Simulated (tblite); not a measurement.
## C$_{4}$H$_{5}$BrO$_{2}$Si: geometry relaxation

C$_{4}$H$_{5}$BrO$_{2}$Si, computed with GFN2-xTB geometry optimisation, gas phase (tblite 0.8.0).

It belongs to a series of runs on one base structure; here: H on C replaced by OSiH3.

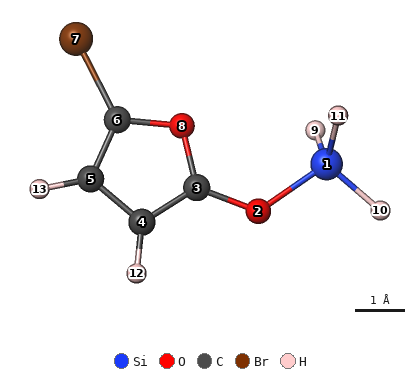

Figure 1. The starting structure (ball-and-stick view, seen at a tilt; atoms are numbered from 1 in the order of the input).

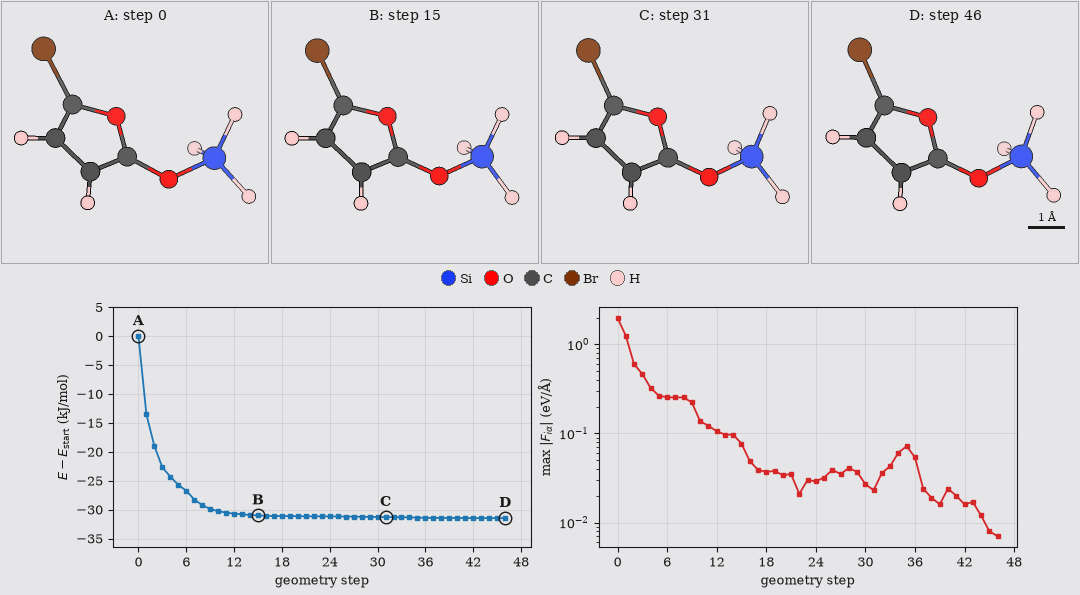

Figure 2. Frames of the relaxation (ball-and-stick view, seen at a tilt) above the curves, on which the letters mark them (steps are counted from 0).

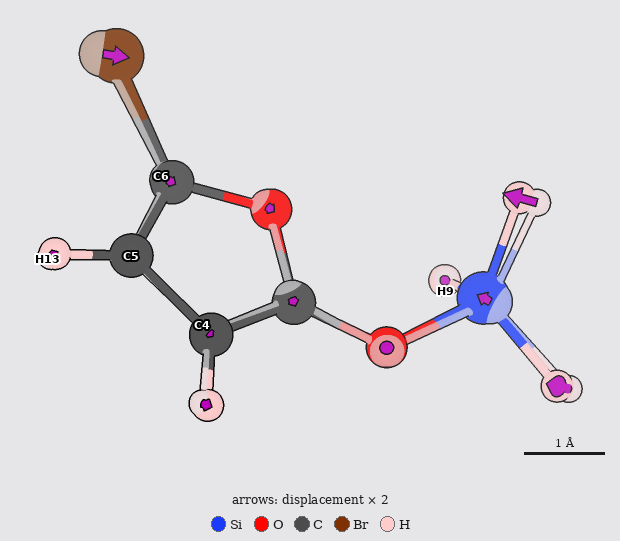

Figure 3. Start (faint) and end (solid) with the displacements as pink arrows, magnified 2 times (ball-and-stick view, seen at a tilt). The two geometries are laid on each other by the best rigid fit. Over 46 geometry steps the energy falls by 31.5 kJ/mol. The largest force component goes from 2 to 0.007 eV/Å. The largest moves after the best rigid fit, 0.23 Å, are those of H10 and H11. By element the largest moves are H 0.23 Å, Br 0.18 Å, Si 0.10 Å, O 0.09 Å, C 0.06 Å. Distances before and after: Si1–O2 1.746 → 1.653 Å, O2–C3 1.365 → 1.315 Å, C6–Br7 1.903 → 1.862 Å, C4–C5 1.391 → 1.420 Å. Among the angles that change: O2–Si1–H10 105.1° → 97.3°, O2–C3–O8 123.6° → 118.5°, O2–C3–C4 126.1° → 130.7°. (Atoms are counted from 1 in the order of the input.)

The input and output of the run follow.

### Input file
```
{"job": {"kind": "relax", "xc": "GFN2-xTB", "basis": "xTB"}, "charge": 0, "multiplicity": 1}
Si     2.592400     0.432900    -0.008400
O      1.317700    -0.757500    -0.088100
C     -0.011400    -0.450600    -0.026900
C     -1.044200    -1.336600    -0.090500
C     -2.212300    -0.587000     0.004900
C     -1.823100     0.737800     0.090800
Br    -2.885600     2.309800     0.230300
O     -0.480500     0.800700     0.078800
H      2.301400     1.452800    -1.033800
H      3.828900    -0.306900    -0.322200
H      2.663700     1.089300     1.315600
H     -1.016700    -2.430500    -0.165000
H     -3.234700    -0.953700    -0.003300
```

The first line tells a small driver script what to run in tblite; the rest is the geometry in Å.

Run as:
```bash
OMP_NUM_THREADS=1 python <driver script> task.json out
```

### Log
```
step      E/eV     max force
  0    -683.01316    2.023
  1    -683.15349    1.317
  2    -683.21011    0.617
  3    -683.24837    0.517
  4    -683.26480    0.391
  5    -683.27972    0.319
  6    -683.29001    0.300
  7    -683.30585    0.291
  8    -683.31585    0.257
  9    -683.32290    0.228
 10    -683.32683    0.149
 11    -683.32936    0.131
 12    -683.33120    0.115
 13    -683.33243    0.098
 14    -683.33347    0.116
 15    -683.33442    0.096
 16    -683.33505    0.057
 17    -683.33536    0.042
 18    -683.33552    0.045
 19    -683.33565    0.046
 20    -683.33578    0.034
 21    -683.33589    0.035
 22    -683.33598    0.023
 23    -683.33604    0.031
 24    -683.33611    0.029
 25    -683.33621    0.032
 26    -683.33635    0.039
 27    -683.33655    0.049
 28    -683.33679    0.048
 29    -683.33701    0.039
 30    -683.33718    0.034
 31    -683.33730    0.033
 32    -683.33743    0.040
 33    -683.33762    0.049
 34    -683.33793    0.063
 35    -683.33832    0.078
 36    -683.33864    0.063
 37    -683.33881    0.031
 38    -683.33887    0.020
 39    -683.33893    0.018
 40    -683.33899    0.025
 41    -683.33905    0.021
 42    -683.33909    0.016
 43    -683.33912    0.017
 44    -683.33914    0.012
 45    -683.33916    0.010
 46    -683.33917    0.008
```

### Trajectory as extended XYZ (Å, eV, eV/Å), 8 of the 47 frames kept, from step=0 to step=46
```
13
Properties=species:S:1:pos:R:3:forces:R:3 step=0 energy=-683.01316
Si    2.5924    0.4329   -0.0084   -0.7880  -0.5630  -0.1840
O     1.3177   -0.7575   -0.0881   -0.3030   1.9810   0.2760
C    -0.0114   -0.4506   -0.0269    1.5640  -0.9100  -0.1880
C    -1.0442   -1.3366   -0.0905    0.2190  -1.4570   0.0290
C    -2.2123   -0.5870    0.0049   -1.2740   1.2340   0.0230
C    -1.8231    0.7378    0.0908   -0.7040  -1.0410   0.0060
Br   -2.8856    2.3098    0.2303    0.5860  -0.5590  -0.0430
O    -0.4805    0.8007    0.0788    0.7540   0.7820   0.0280
H     2.3014    1.4528   -1.0338   -0.0080  -0.2120   0.1630
H     3.8289   -0.3069   -0.3222   -0.5480  -0.0490   0.1040
H     2.6637    1.0893    1.3156   -0.1750  -0.2880  -0.2430
H    -1.0167   -2.4305   -0.1650    0.2060   0.8800   0.0310
H    -3.2347   -0.9537   -0.0033    0.4700   0.2010  -0.0030
13
Properties=species:S:1:pos:R:3:forces:R:3 step=7 energy=-683.30585
Si    2.5489    0.4612   -0.0225   -0.2460  -0.1520  -0.0350
O     1.3085   -0.6423   -0.0609    0.2540   0.0020  -0.0380
C     0.0061   -0.4487   -0.0280    0.1590  -0.2410   0.0090
C    -1.0203   -1.3514   -0.0785    0.0440   0.1010  -0.0160
C    -2.2131   -0.5884   -0.0011    0.0630   0.0760   0.0270
C    -1.8061    0.7006    0.0942   -0.1510   0.0850  -0.0150
Br   -2.7940    2.2604    0.2269   -0.0990   0.2450   0.0210
O    -0.4603    0.8149    0.0764   -0.0200  -0.1200   0.0190
H     2.2933    1.4582   -1.0455   -0.0210   0.1640  -0.1050
H     3.7061   -0.3633   -0.3096   -0.0750  -0.1900  -0.0380
H     2.6202    1.0453    1.3040   -0.0610   0.1150   0.1750
H    -0.9683   -2.4142   -0.1672    0.1600  -0.0200   0.0080
H    -3.2254   -0.9318   -0.0059   -0.0070  -0.0650  -0.0120
13
Properties=species:S:1:pos:R:3:forces:R:3 step=13 energy=-683.33243
Si    2.5292    0.4784   -0.0257   -0.0360  -0.0710   0.0010
O     1.3201   -0.6466   -0.0669   -0.0280  -0.0430  -0.0360
C     0.0186   -0.4594   -0.0231    0.0000   0.0480  -0.0010
C    -1.0105   -1.3526   -0.0779    0.0200   0.0070   0.0040
C    -2.2047   -0.5867    0.0003    0.0200   0.0060  -0.0030
C    -1.8028    0.7062    0.0928   -0.0080  -0.0150   0.0140
Br   -2.7785    2.2907    0.2299    0.0620  -0.0570  -0.0040
O    -0.4518    0.8046    0.0817    0.0040   0.0970   0.0130
H     2.2888    1.4857   -1.0555    0.0060   0.0240   0.0420
H     3.6354   -0.4177   -0.3129    0.0040  -0.0240  -0.0160
H     2.5869    1.0539    1.3150   -0.0360   0.0730  -0.0110
H    -0.9211   -2.4134   -0.1652   -0.0290  -0.0290   0.0060
H    -3.2141   -0.9426   -0.0102    0.0230  -0.0170  -0.0070
13
Properties=species:S:1:pos:R:3:forces:R:3 step=20 energy=-683.33578
Si    2.5248    0.4700   -0.0243    0.0230   0.0120  -0.0050
O     1.3188   -0.6542   -0.0783    0.0020   0.0010  -0.0030
C     0.0203   -0.4565   -0.0246   -0.0060  -0.0050  -0.0070
C    -1.0067   -1.3506   -0.0775   -0.0140  -0.0190   0.0000
C    -2.2004   -0.5869    0.0016   -0.0120   0.0170   0.0040
C    -1.7998    0.7057    0.0968    0.0120   0.0040   0.0030
Br   -2.7679    2.2911    0.2307    0.0110  -0.0080   0.0040
O    -0.4487    0.8075    0.0841    0.0170   0.0180  -0.0010
H     2.2905    1.4926   -1.0403    0.0050   0.0050  -0.0040
H     3.6258   -0.4320   -0.3165   -0.0020   0.0060   0.0120
H     2.5674    1.0741    1.3058   -0.0200   0.0030  -0.0030
H    -0.9216   -2.4118   -0.1624   -0.0030  -0.0340  -0.0040
H    -3.2069   -0.9485   -0.0128   -0.0130  -0.0010   0.0040
13
Properties=species:S:1:pos:R:3:forces:R:3 step=26 energy=-683.33635
Si    2.5251    0.4717   -0.0260   -0.0050   0.0150   0.0040
O     1.3201   -0.6551   -0.0844    0.0040  -0.0220  -0.0120
C     0.0208   -0.4617   -0.0286    0.0070   0.0000   0.0000
C    -1.0087   -1.3548   -0.0782    0.0070   0.0090  -0.0040
C    -2.2003   -0.5857    0.0040    0.0090  -0.0180   0.0010
C    -1.7949    0.7057    0.0992   -0.0080  -0.0190  -0.0050
Br   -2.7607    2.2913    0.2346    0.0040   0.0110   0.0060
O    -0.4440    0.8042    0.0824   -0.0090  -0.0170  -0.0030
H     2.2954    1.4980   -1.0414    0.0100  -0.0230   0.0030
H     3.6281   -0.4323   -0.3092   -0.0200   0.0270   0.0180
H     2.5509    1.0818    1.3031   -0.0070  -0.0130  -0.0170
H    -0.9274   -2.4182   -0.1636   -0.0050   0.0390   0.0000
H    -3.2087   -0.9445   -0.0096    0.0140   0.0110   0.0090
13
Properties=species:S:1:pos:R:3:forces:R:3 step=33 energy=-683.33762
Si    2.5130    0.4772   -0.0278   -0.0080  -0.0090   0.0060
O     1.3250   -0.6679   -0.1085   -0.0290   0.0220   0.0010
C     0.0257   -0.4728   -0.0412   -0.0230  -0.0040  -0.0120
C    -1.0096   -1.3600   -0.0831   -0.0100   0.0040   0.0010
C    -2.1974   -0.5856    0.0110    0.0150   0.0000  -0.0030
C    -1.7843    0.7033    0.1029    0.0060   0.0040   0.0070
Br   -2.7371    2.2957    0.2501   -0.0030   0.0100   0.0060
O    -0.4331    0.7950    0.0755   -0.0040  -0.0220  -0.0100
H     2.3109    1.4965   -1.0534   -0.0240  -0.0070  -0.0210
H     3.6286   -0.4153   -0.2769    0.0430  -0.0230   0.0010
H     2.5033    1.0935    1.2959   -0.0170   0.0060   0.0220
H    -0.9400   -2.4237   -0.1690    0.0170   0.0240  -0.0040
H    -3.2095   -0.9354    0.0067    0.0350  -0.0030   0.0060
13
Properties=species:S:1:pos:R:3:forces:R:3 step=39 energy=-683.33893
Si    2.5048    0.4782   -0.0261   -0.0050  -0.0100  -0.0070
O     1.3262   -0.6757   -0.1337    0.0100  -0.0030   0.0060
C     0.0279   -0.4785   -0.0605    0.0090   0.0060   0.0050
C    -1.0101   -1.3615   -0.0904    0.0100   0.0010  -0.0030
C    -2.1928   -0.5830    0.0195   -0.0020   0.0030  -0.0040
C    -1.7749    0.7044    0.1095    0.0020   0.0070  -0.0070
Br   -2.7131    2.3045    0.2697   -0.0130  -0.0030   0.0050
O    -0.4242    0.7899    0.0634    0.0060   0.0140   0.0020
H     2.3114    1.4792   -1.0724   -0.0060   0.0020   0.0030
H     3.6406   -0.4012   -0.2397    0.0000  -0.0050   0.0120
H     2.4456    1.1023    1.2943   -0.0010  -0.0010  -0.0120
H    -0.9425   -2.4242   -0.1780    0.0050  -0.0140  -0.0080
H    -3.2031   -0.9340    0.0267   -0.0160   0.0020   0.0090
13
Properties=species:S:1:pos:R:3:forces:R:3 step=46 energy=-683.33917
Si    2.5033    0.4766   -0.0283    0.0030   0.0020   0.0030
O     1.3273   -0.6793   -0.1369    0.0010   0.0010  -0.0010
C     0.0295   -0.4788   -0.0635    0.0000   0.0000  -0.0020
C    -1.0092   -1.3610   -0.0931    0.0000  -0.0020   0.0010
C    -2.1914   -0.5817    0.0202    0.0020   0.0020  -0.0010
C    -1.7719    0.7054    0.1086   -0.0030   0.0010   0.0070
Br   -2.7130    2.3033    0.2764   -0.0020  -0.0020   0.0020
O    -0.4210    0.7904    0.0610   -0.0030   0.0020  -0.0010
H     2.3094    1.4759   -1.0762    0.0030  -0.0070  -0.0020
H     3.6434   -0.4012   -0.2262   -0.0060   0.0000   0.0020
H     2.4328    1.1051    1.2891    0.0040   0.0050  -0.0010
H    -0.9407   -2.4237   -0.1830   -0.0020  -0.0050  -0.0030
H    -3.2028   -0.9308    0.0342    0.0040   0.0030  -0.0030
```

### Key numbers

| quantity | value |
| --- | --- |
| outcome | converged |
| total energy | −683.3392 eV |
| hardware | 1 CPU thread, shared host |
| wall time | 0.52 s |
| peak memory | 0.18 GiB |

Hardware: one thread of Arm Neoverse N1. The machine was shared with other jobs.
